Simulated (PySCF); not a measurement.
# Atomic calculation, with input and output: F³⁺

- system: F³⁺, configuration 1s2 2s2 2p2, multiplicity 3.
- method: unrestricted wB97X-V, aug-cc-pVQZ plus 1 even-tempered diffuse shell per l, non-relativistic, point nucleus (PySCF)

### The input
```python
from pyscf import gto, scf, dft, mp, cc
import basis_set_exchange as bse
mol = gto.M(atom="F 0 0 0", charge=3, spin=2, symmetry="D2h",
            basis=gto.basis.parse(bse.get_basis("aug-cc-pVQZ", elements=["F"], fmt="nwchem", augment_diffuse=1)))
mf = dft.UKS(mol, xc="WB97X_V")
mf.irrep_nelec = {'Ag': (2, 2), 'B1u': (1, 0), 'B2u': (1, 0)}
mf.kernel()
```

The script is an equivalent of what the driver set up; the driver started from orbitals of its own, so the log can be shorter than this script's would be, and it computed the properties (radii, ⟨L²⟩, response) afterwards. It held the occupations shell by shell, which the script's counts by irreducible representation don't always enforce.

### The program's output (extracts)
```
damping factor = 0
level_shift factor = 0
DIIS = <class 'pyscf.scf.diis.CDIIS'>
diis_start_cycle = 1
diis_space = 10
diis_damp = 0
SCF conv_tol = 1e-09
SCF conv_tol_grad = None
number electrons alpha = 4  beta = 2
XC functionals = WB97X_V
    N. Mardirossian and M. Head-Gordon.,  Phys. Chem. Chem. Phys. 16, 9904-9924 (2014)
NLC functional = WB97X_V
cycle= 1 E= -95.5008585501016  delta_E= -0.00262  |g|= 0.0126  |ddm|= 0.18
cycle= 2 E= -95.5008924300566  delta_E= -3.39e-05  |g|= 0.00175  |ddm|= 0.00752
cycle= 3 E= -95.5008931916248  delta_E= -7.62e-07  |g|= 8.46e-05  |ddm|= 0.00128
cycle= 4 E= -95.5008931929357  delta_E= -1.31e-09  |g|= 8.74e-06  |ddm|= 0.000115
cycle= 5 E= -95.5008931929499  delta_E= -1.41e-11  |g|= 4.93e-07  |ddm|= 7.51e-06
converged SCF energy = -95.5008931929499  <S^2> = 2.001353  2S+1 = 3.0009019
```

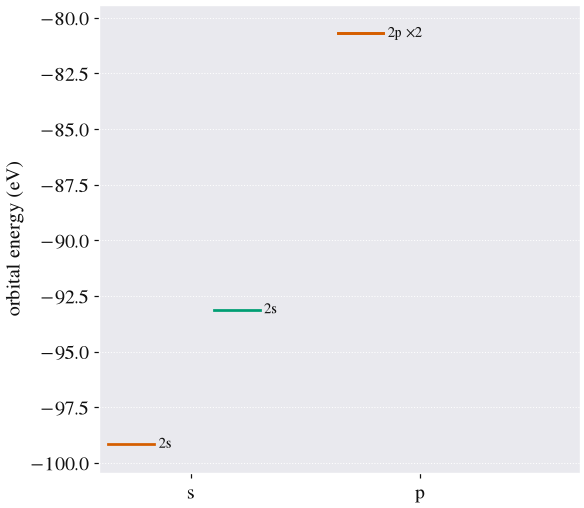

Figure 1. Orbital energies of the mean field, from the top down to −99.2 eV, by angular momentum, α spin at the left of each column and β at the right; ×n counts the orbitals under one label. The highest filled orbital is 2p α at −80.7 eV, the lowest empty one p α at −67.9 eV.

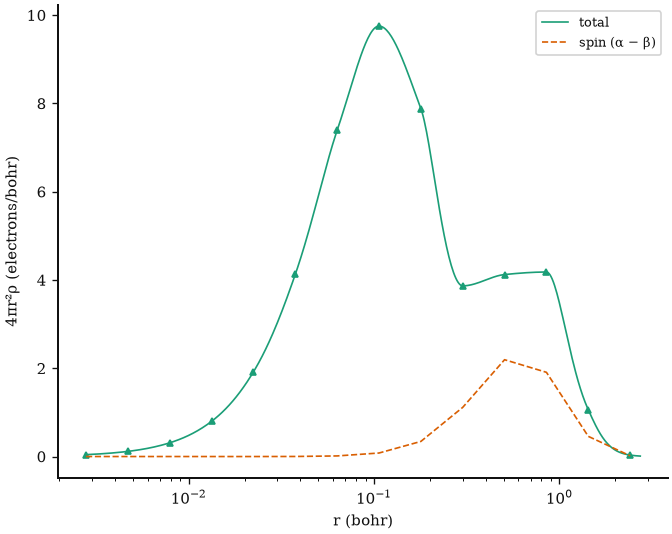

Figure 2. Spherically averaged radial density 4πr²ρ of the mean field and its spin part; markers are the stored points, which are sparse, and the line is a monotone interpolation between them. The largest stored value is 9.75 electrons/bohr at r = 0.11 bohr. Root-mean-square radii of the shells: 1s 0.204, 2p 0.910, 2s 0.959 bohr.

### Key numbers

- outcome: converged
- total energy: −95.500893 hartree
- kinetic energy: 95.400542 hartree
- ⟨S²⟩: 2.001
- ⟨L²⟩: 2.00
- static polarisability: 0.927 bohr³
- C₆ of the like pair: 0.844 hartree bohr⁶
- SCF iterations: 5
- hardware: 1 CPU thread, shared host
- CPU time: 59 s (integrals apart)
